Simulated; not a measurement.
**Free carriers and the phonons of BaTiO3 (P4mm)**

Aim: how far do free carriers move the optical modes of BaTiO3 (P4mm)?

Main program and level: unnamed code; DFT LDA, scalar-relativistic, plane waves, PAW; PAW set soft_1.

The database entry behind the starting cell differs from later determinations by our own check (c/a about 0.6 % short), so it need not match the best structure at ambient conditions.

### 1. Starting point

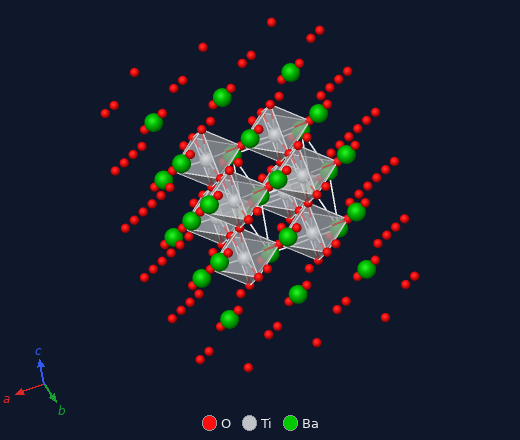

Start, viewed from a free direction; oxygen red, titanium light grey, barium green. 2×2×2 cells are drawn. Some periodic images of atoms are drawn too.

As a file:

```cif
data_structure
_symmetry_space_group_name_H-M 'P 1'
_symmetry_Int_Tables_number 1
_cell_length_a 3.9998
_cell_length_b 3.9998
_cell_length_c 4.0180
_cell_angle_alpha 90.000
_cell_angle_beta 90.000
_cell_angle_gamma 90.000
_cell_volume 64.28
loop_
_atom_site_label
_atom_site_type_symbol
_atom_site_fract_x
_atom_site_fract_y
_atom_site_fract_z
_atom_site_occupancy
O1 O 0.50000 0.50000 0.01900 1
O2 O 0.50000 0.00000 0.51700 1
O3 O 0.00000 0.50000 0.51700 1
Ti4 Ti 0.50000 0.50000 0.49000 1
Ba5 Ba 0.00000 0.00000 0.00000 1
```

### 2. A rough relaxation first

A rough relaxation comes first, because large forces or stress need no tight tolerances yet.

File input.yaml:

```yaml
crystal:
  lattice:
    - [3.9998, 0.0, 0.0]
    - [0.0, 3.9998, 0.0]
    - [0.0, 0.0, 4.018]
  atoms:
    - { symbol: O, position: [0.5, 0.5, 0.019] }
    - { symbol: O, position: [0.5, 0.0, 0.517] }
    - { symbol: O, position: [0.0, 0.5, 0.517] }
    - { symbol: Ti, position: [0.5, 0.5, 0.49] }
    - { symbol: Ba, position: [0.0, 0.0, 0.0] }
kpoints:
  mp_grid: { grid: [6, 6, 6] }
hamiltonian:
  xc: lda
  pseudopotentials: { kind: paw, paw: { folder: soft_1 }, xc_functional: pbe }
scf:
  occupations: { method: gaussian, width: 0.1 }
output:
  forces: true
  stress: true
  eigenvalues: true
relax:
  adjacent_minimum: "off"
  f_tol: 0.05
  max_steps: 80
  cell: { stress_tol: 0.5 }
```

Started as:

```sh
$ dft run input.yaml --threads 4 --pin off --max-ram 16384MiB --backend cpu --events-out ev --progress --plain --runs-dir out
```

Numbers of over 12 decimals in the logs are rounded to 6 here.

Output:

```text
The last accepted step is kept in <dir> (removed where the run ends without a failure and the disk answers)
Engine: dft, aarch64-unknown-linux-gnu
Pseudopotentials: kind: paw
Pseudopotential: O, paw, valence charge 6, recommended cutoff 420 eV (normal), soft_1/O.paw
Pseudopotential: Ti, paw, valence charge 12, recommended cutoff 420 eV (normal), soft_1/Ti.paw
[...]
cell:  # Å, volume = 61.3637 Å³
    - [3.927374, 0, -1.3691709813937192e-17]
    - [0, 3.927374, 0]
    - [-1.3754010208610343e-17, 0, 3.978390]
  atoms:
    - { symbol: O, position: [0.5, 0.5, 0.022631] }
    - { symbol: O, position: [0.5, 0, 0.515466] }
    - { symbol: O, position: [-2.993016046901861e-19, 0.5, 0.515466] }
    - { symbol: Ti, position: [0.5, 0.5, 0.488502] }
    - { symbol: Ba, position: [1.8223853325244947e-19, 0, 0.000933728] }
[key lines of the parts left out:]
SCF converged after 6 iterations
Free energy (F): -9904.638214 eV
Fermi energy:    11.510120 eV
P = ⅓ Tr σ = -0.1563 GPa (-1.563 kbar)
```

Elapsed: 22 s, on 4 threads of Arm Neoverse V1, shared host; peak memory 0.43 GiB.

The steps of the relaxation:

```
step  energy less that of the first step (eV)  largest force component (eV/Å)  pressure (GPa)  volume (Å³)
   1                                   0.0000                          0.4241           -8.53        64.28
   2                                  -0.0952                          0.0885            1.00        60.94
   3                                  -0.0954                          0.0800           -0.05        61.30
   4                                  -0.0958                          0.0384           -0.13        61.32
   5                                  -0.0960                          0.0343           -0.01        61.28
   6                                  -0.0961                          0.0371            0.06        61.27
   7                                  -0.0962                          0.0348            0.10        61.28
   8                                  -0.0962                          0.0185            0.11        61.32
   9                                  -0.0961                          0.0075            0.04        61.36
 10*                                  -0.0881                          0.0078           -0.16        61.36
```

Relaxation steps marked * repeat the geometry before them on a plane-wave basis chosen anew for their cell, so energy and pressure can jump there.

The run keeps the 8 symmetry operations that it works with, so distortions that break them were not tested.

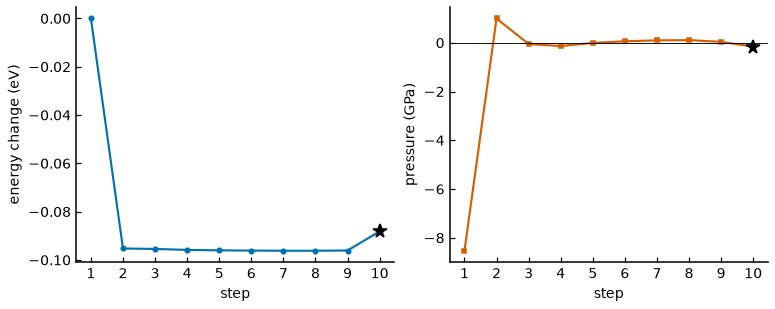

Energy and pressure along the relaxation. Stars mark steps on a basis chosen anew.

```
conventional cell, symmetrised  before  after  change
                         a (Å)   4.000  3.927  -1.8 %
                         b (Å)   4.000  3.927  -1.8 %
                         c (Å)   4.018  3.978  -1.0 %
              volume (Å³/atom)   12.86  12.27  -4.5 %
```

The atoms that moved most (Å, as changes of fractional coordinates times the final cell):

```
atom     dx     dy      dz  length
  O1  0.000  0.000   0.014   0.014
  O2  0.000  0.000  -0.006   0.006
  O3  0.000  0.000  -0.006   0.006
 Ti4  0.000  0.000  -0.006   0.006
```

The relaxed structure:

```cif
data_structure
_symmetry_space_group_name_H-M 'P 1'
_symmetry_Int_Tables_number 1
_cell_length_a 3.9274
_cell_length_b 3.9274
_cell_length_c 3.9784
_cell_angle_alpha 90.000
_cell_angle_beta 90.000
_cell_angle_gamma 90.000
_cell_volume 61.36
loop_
_atom_site_label
_atom_site_type_symbol
_atom_site_fract_x
_atom_site_fract_y
_atom_site_fract_z
_atom_site_occupancy
O1 O 0.50000 0.50000 0.02263 1
O2 O 0.50000 0.00000 0.51547 1
O3 O 0.00000 0.50000 0.51547 1
Ti4 Ti 0.50000 0.50000 0.48850 1
Ba5 Ba 0.00000 0.00000 0.00093 1
```

This step gave:

```yaml
pressure: -0.1563 GPa
gap_on_the_k_mesh: 1.851 eV
volume_per_atom: 12.27 Å³
```

In this step the volume went from 12.86 to 12.27 Å³/atom.

### 3. Relaxation

The cell and atoms are relaxed, since residual forces and stress would shift the frequencies.

File input.yaml:

```yaml
crystal:
  lattice:
    - [3.9273737303, 0.0, 0.0]
    - [0.0, 3.9273737303, 0.0]
    - [0.0, 0.0, 3.9783895764]
  atoms:
    - { symbol: O, position: [0.5, 0.5, 0.0226313522] }
    - { symbol: O, position: [0.5, 0.0, 0.5154664812] }
    - { symbol: O, position: [0.0, 0.5, 0.5154664812] }
    - { symbol: Ti, position: [0.5, 0.5, 0.4885019576] }
    - { symbol: Ba, position: [0.0, 0.0, 0.0009337278] }
kpoints:
  mp_grid: { grid: [8, 8, 8] }
hamiltonian:
  xc: lda
  pseudopotentials: { kind: paw, paw: { folder: soft_1 }, xc_functional: pbe }
scf:
  occupations: { method: gaussian, width: 0.02 }
output:
  forces: true
  stress: true
  eigenvalues: true
  write_density: true
  write_potential: true
  elf: true
  volumetric_format: npy
relax:
  adjacent_minimum: "off"
  f_tol: 0.005
  max_steps: 80
  cell: { stress_tol: 0.05 }
```

Output:

```text
[...]
Crystal: 5 atoms, lattice volume = 61.364 Å³
Basis set: ecut = 420 eV, 1213 PW (Γ)
Bands: 25, of which v1, the nominal top of the filled ones, is band 20 counted from 1 (19 counted from 0)
Symmetry: 8 space group operations
[...]
k-points: 75 of 512 (time reversal used)
[...]
SCF iter   1: F=—  HF=-9905.108153 eV  |F-HF|=—  |Δ(HF+E_count)|=         —  Δρ=5.43e-2  dr2=1.88e0  ethr=3.10e-3  ⟨swp⟩=8.2  Hψ=9648  notcnv=0
[...]
SCF iter   7: F=-9904.638351 eV  HF=-9904.638351 eV  |F-HF|=4.18e-8  |Δ(HF+E_count)|=   3.19e-7  Δρ=1.10e-5  dr2=6.83e-8  ethr=2.50e-10  ⟨swp⟩=13.1  Hψ=14345  notcnv=0
SCF 1 converged in 7 iterations: F = -9904.638351 eV  dr2 = 6.83e-8
[...]
relax step   1: F+E_penalty+E_count = -9904.63835088 eV  Δ(F+E_penalty+E_count) = +0.000e0 eV  max|allowed force component| = 8.491e-3 eV/Å  Δτ_max = 0.0000 Å  P = -0.155 GPa  Ω = 61.364 Å³  (7 SCF iters, dr2 threshold 1.00e-7 eV, accepted)
Crystal: 5 atoms, lattice volume = 61.304 Å³
[...]
SCF iter   6: F=-9904.638593 eV  HF=-9904.638593 eV  |F-HF|=7.28e-12  |Δ(HF+E_count)|=  7.46e-11  Δρ=1.75e-7  dr2=1.57e-11  ethr=1.00e-12  ⟨swp⟩=4.3  Hψ=9179  notcnv=0
SCF 2 converged in 6 iterations: F = -9904.638593 eV  dr2 = 1.57e-11
relax step   2: F+E_penalty+E_count = -9904.63859338 eV  Δ(F+E_penalty+E_count) = -2.425e-4 eV  max|allowed force component| = 9.543e-3 eV/Å  Δτ_max = 0.0009 Å  P = +0.022 GPa  Ω = 61.304 Å³  energy of the carried Pulay correction = +2.089e-4 eV  (6 SCF iters, accepted)
Crystal: 5 atoms, lattice volume = 61.308 Å³
[...]
SCF iter   6: F=-9904.638581 eV  HF=-9904.638581 eV  |F-HF|=0.00e0  |Δ(HF+E_count)|=  1.82e-12  Δρ=1.06e-7  dr2=5.76e-12  ethr=1.00e-12  ⟨swp⟩=4.8  Hψ=8261  notcnv=0
SCF 3 converged in 6 iterations: F = -9904.638581 eV  dr2 = 5.76e-12
relax step   3: F+E_penalty+E_count = -9904.63858093 eV  Δ(F+E_penalty+E_count) = +1.245e-5 eV  max|allowed force component| = 7.037e-3 eV/Å  Δτ_max = 0.0009 Å  P = +0.011 GPa  Ω = 61.308 Å³  energy of the carried Pulay correction = +1.964e-4 eV  (6 SCF iters, accepted)
[...]
relax step   4: F+E_penalty+E_count = -9904.63857581 eV  Δ(F+E_penalty+E_count) = +5.120e-6 eV  max|allowed force component| = 6.568e-3 eV/Å  Δτ_max = 0.0005 Å  P = +0.000 GPa  Ω = 61.310 Å³  energy of the carried Pulay correction = +1.883e-4 eV  (6 SCF iters, accepted)
[...]
relax step   5: F+E_penalty+E_count = -9904.63857824 eV  Δ(F+E_penalty+E_count) = -2.433e-6 eV  max|allowed force component| = 7.382e-3 eV/Å  Δτ_max = 0.0003 Å  P = -0.005 GPa  Ω = 61.310 Å³  energy of the carried Pulay correction = +1.888e-4 eV  (6 SCF iters, accepted)
[...]
relax step   6: F+E_penalty+E_count = -9904.63863751 eV  Δ(F+E_penalty+E_count) = -5.926e-5 eV  max|allowed force component| = 1.948e-3 eV/Å  Δτ_max = 0.0015 Å  P = -0.004 GPa  Ω = 61.295 Å³  energy of the carried Pulay correction = +2.397e-4 eV  (6 SCF iters, accepted)
[...]
SCF iter   8: F=-9904.638436 eV  HF=-9904.638436 eV  |F-HF|=5.46e-12  |Δ(HF+E_count)|=  3.64e-12  Δρ=1.83e-10  dr2=2.30e-17  ethr=1.00e-12  ⟨swp⟩=1.7  Hψ=4358  notcnv=0
SCF 7 converged in 8 iterations: F = -9904.638436 eV  dr2 = 2.30e-17
relax step   7: F+E_penalty+E_count = -9904.63843570 eV  Δ(F+E_penalty+E_count) = +2.018e-4 eV  max|allowed force component| = 1.940e-3 eV/Å  Δτ_max = 0.0000 Å  P = -0.010 GPa  Ω = 61.295 Å³  stress off target by 2.09e-2 GPa  SCF on the basis re-selected at this cell (its energy is not comparable with the rows above)  (8 SCF iters)
[...]
SCF converged after 8 iterations
Free energy (F): -9904.638436 eV
[...]
Internal energy: -9904.638436 eV  (E = F + TS)
E sigma→0 (E₀):  -9904.638436 eV
Fermi energy:    11.522927 eV
[...]
--- Forces (eV/Å), atoms counted from 1 ---
  atom   1  O     -0.00000000    -0.00000000     0.00193572
  atom   2  O      0.00000000    -0.00000000    -0.00067447
  atom   3  O     -0.00000000     0.00000000    -0.00067447
  atom   4  Ti    -0.00000000    -0.00000000    -0.00094276
  atom   5  Ba     0.00000000    -0.00000000     0.00033284
  max |Σ_I F_I| component: 2.31e-5 eV/Å
--- Stress (GPa, compression-positive) ---
       -0.004514      -0.000000      -0.000000
       -0.000000      -0.004514      -0.000000
       -0.000000      -0.000000      -0.020892
  P = ⅓ Tr σ = -0.0100 GPa (-0.100 kbar)
--- Band table (eV; the first three rows and the last of 75) ---
  k-point 0: bands = [... 16 lower, 9.3133, 10.3407, 10.3581, 10.3581, 12.4489, 12.6967, 12.6967, 15.0345, ... 1 higher]
  k-point 1: bands = [... 16 lower, 9.1739, 9.9812, 10.2879, 10.2879, 12.4689, 12.9771, 12.9771, 15.0358, ... 1 higher]
  k-point 2: bands = [... 16 lower, 8.8717, 9.3109, 10.1281, 10.1281, 12.5182, 13.5866, 13.5866, 15.0378, ... 1 higher]
  k-point 74: bands = [... 16 lower, 8.2378, 10.4691, 10.4691, 10.5969, 15.0813, 15.0813, 15.1093, 17.4214, ... 1 higher]
--- Relaxed structure (6 steps of the walk, 6 accepted, 1 SCFs on fresh bases) ---
[...]
cell:  # Å, volume = 61.2952 Å³
    - [3.926985, 0, 0]
    - [0, 3.926985, 0.0]
    - [0, 0.0, 3.974734]
  atoms:
    - { symbol: O, position: [0.500000, 0.500000, 0.022100] }
    - { symbol: O, position: [0.500000, 0, 0.515471] }
    - { symbol: O, position: [0, 0.500000, 0.515471] }
    - { symbol: Ti, position: [0.500000, 0.500000, 0.488895] }
    - { symbol: Ba, position: [0, 0, 0.0010629] }
```

Elapsed: 29 s, on 4 threads; peak memory 0.48 GiB.

Little changed from the start: no atom moved by 0.005 Å and no cell edge by 0.1 %.

Numbers from this step:

| Property | Result |
| --- | --- |
| pressure | -0.009973 GPa |
| gap on the k-mesh | 1.852 eV |
| volume per atom | 12.26 Å³ |

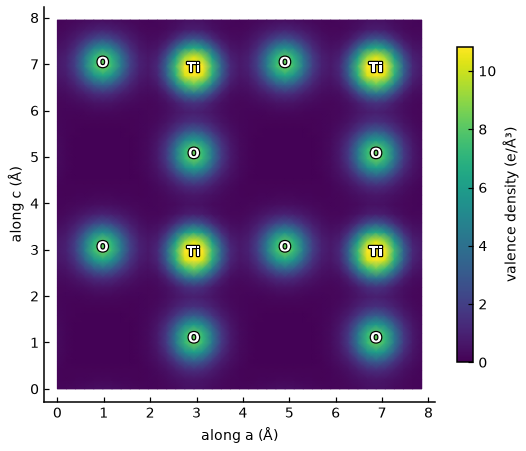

Valence density in the ac plane at fractional y = 0.500, with atoms of O and Ti within 0.2 Å of it. It is the smooth field of the valence electrons, not physical close to the nuclei. The map starts off the cell's origin, so that atoms lie inside it.

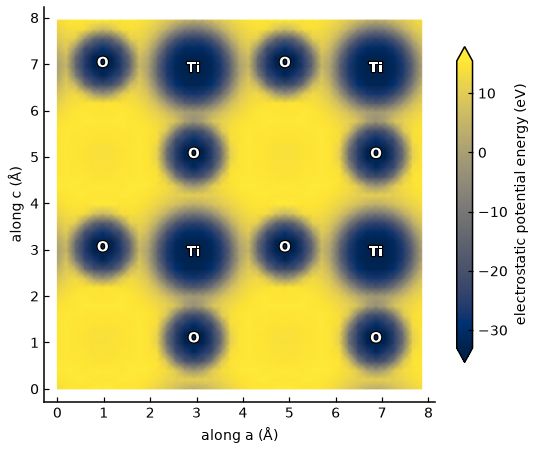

Electrostatic potential energy in the ac plane at fractional y = 0.500, with atoms of O and Ti within 0.2 Å of it. With pseudopotentials it is smooth inside the atoms' cores, unlike the true potential. The map starts off the cell's origin, so that atoms lie inside it.

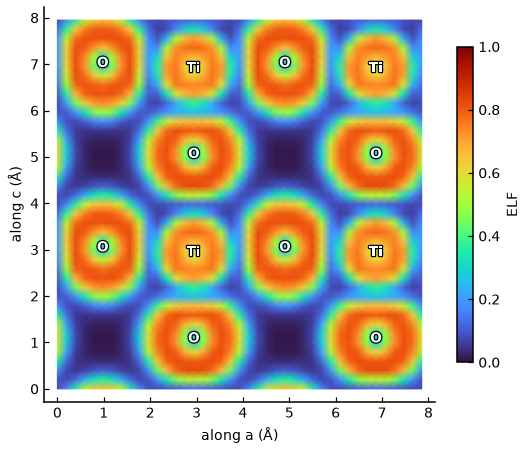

ELF in the ac plane at fractional y = 0.500, with atoms of O and Ti within 0.2 Å of it. It is the smooth field of the valence electrons, not physical close to the nuclei. The map starts off the cell's origin, so that atoms lie inside it.

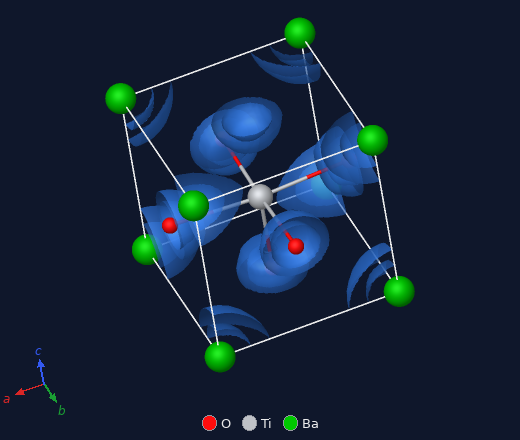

Surface of ELF = 0.8.

In this step the volume went from 12.27 to 12.26 Å³/atom.

### 4. Tight relaxation

Phonons need small forces and stress, so the relaxation is finished with tight tolerances on 8×8×8 k points.

File input.yaml:

```yaml
crystal:
  lattice:
    - [3.9269851605, 0.0, 0.0]
    - [0.0, 3.9269851605, 0.0]
    - [0.0, 0.0, 3.9747338437]
  atoms:
    - { symbol: O, position: [0.5, 0.5, 0.022099913] }
    - { symbol: O, position: [0.5, 0.0, 0.515471205] }
    - { symbol: O, position: [0.0, 0.5, 0.515471205] }
    - { symbol: Ti, position: [0.5, 0.5, 0.4888947748] }
    - { symbol: Ba, position: [0.0, 0.0, 0.0010629022] }
kpoints:
  mp_grid: { grid: [8, 8, 8] }
hamiltonian:
  xc: lda
  pseudopotentials: { kind: paw, paw: { folder: soft_1 }, xc_functional: pbe }
scf:
  occupations: { method: fixed }
output:
  forces: true
  stress: true
  eigenvalues: true
relax:
  adjacent_minimum: "off"
  f_tol: 0.001
  max_steps: 60
  cell: { stress_tol: 0.01 }
```

Output:

```text
[...]
Crystal: 5 atoms, lattice volume = 61.295 Å³
Basis set: ecut = 420 eV, 1213 PW (Γ)
Bands: 25, of which v1, the nominal top of the filled ones, is band 20 counted from 1 (19 counted from 0)
Symmetry: 8 space group operations
[...]
k-points: 75 of 512 (time reversal used)
[...]
--- Relaxed structure (2 steps of the walk, 2 accepted, 1 SCFs on fresh bases) ---
[...]
cell:  # Å, volume = 61.2921 Å³
    - [3.926971, 0.0, 0]
    - [0.0, 3.926971, 0.0]
    - [0, 0.0, 3.974562]
  atoms:
    - { symbol: O, position: [0.5, 0.5, 0.022104] }
    - { symbol: O, position: [0.5, 0.0, 0.515455] }
    - { symbol: O, position: [0, 0.5, 0.515455] }
    - { symbol: Ti, position: [0.5, 0.5, 0.488898] }
    - { symbol: Ba, position: [0, 0.0, 0.00108765] }
[key lines of the parts left out:]
SCF converged after 6 iterations
Free energy (F): -9904.638440 eV
Fermi energy:    10.597625 eV
P = ⅓ Tr σ = -0.0001 GPa (-0.001 kbar)
```

It took 13 s on 4 threads; peak memory 0.47 GiB.

Little changed from the start: no atom moved by 0.005 Å and no cell edge by 0.1 %.

Numbers from this step:

```
pressure : -7.61e-5 GPa
```

The largest force component left is 0.57 meV/Å and the pressure is 0.000 GPa, within the tolerances set. The cell now holds 12.26 Å³/atom.

### 5. Relaxation of a member: no carriers

The cell of the neutral crystal is kept with no carriers. The bands are sampled on 20×20×20 points with Fermi-Dirac filling of 0.03 eV.

input.yaml, the sections that differ from step 4:

```yaml
crystal:
  lattice:
    - [3.9269707424, 0.0, 0.0]
    - [0.0, 3.9269707424, 0.0]
    - [0.0, 0.0, 3.9745617813]
  atoms:
    - { symbol: O, position: [0.5, 0.5, 0.0221038339] }
    - { symbol: O, position: [0.5, 0.0, 0.5154553453] }
    - { symbol: O, position: [0.0, 0.5, 0.5154553453] }
    - { symbol: Ti, position: [0.5, 0.5, 0.4888978276] }
    - { symbol: Ba, position: [0.0, 0.0, 0.001087648] }
kpoints:
  mp_grid: { grid: [20, 20, 20] }
scf:
  occupations: { method: fermi_dirac, width: 0.03 }
relax:
  adjacent_minimum: "off"
  f_tol: 0.001
  max_steps: 60
# hamiltonian, output: as in step 4
```

Output:

```text
[...]
--- Relaxed structure (2 steps of the walk, 2 accepted, 0 SCFs on fresh bases) ---
  F+E_penalty+E_count = -9904.63838318 eV   max|allowed force component| = 6.120e-4 eV/Å
  atoms:
    - { symbol: O, position: [0.5, 0.5, 0.022104] }
    - { symbol: O, position: [0.5, 0.0, 0.5154553453] }
    - { symbol: O, position: [0.0, 0.5, 0.5154553453] }
    - { symbol: Ti, position: [0.5, 0.5, 0.488898] }
    - { symbol: Ba, position: [0.0, 0.0, 0.001087648] }
[key lines of the parts left out:]
SCF converged after 8 iterations
Free energy (F): -9904.638383 eV
Fermi energy:    11.547916 eV
P = ⅓ Tr σ = -0.0001 GPa (-0.001 kbar)
```

Elapsed: 80 s, on 4 threads; peak memory 1.3 GiB.

Hardly anything moved in the relaxation; the energy changed by under 0.2 meV an atom.

The largest force component left is 0.61 meV/Å.

(Continued in part 2 of 2.)

[Logs are printed without paths, hosts, clocks, repeated set-up lines and the standing remarks that a program may print on its own settings, such as how far it seeks lower states.]

[Hosts, paths, dates, database ids (printed as entryN), source tags and the programs' standing remarks are cut or masked in the printed files.]
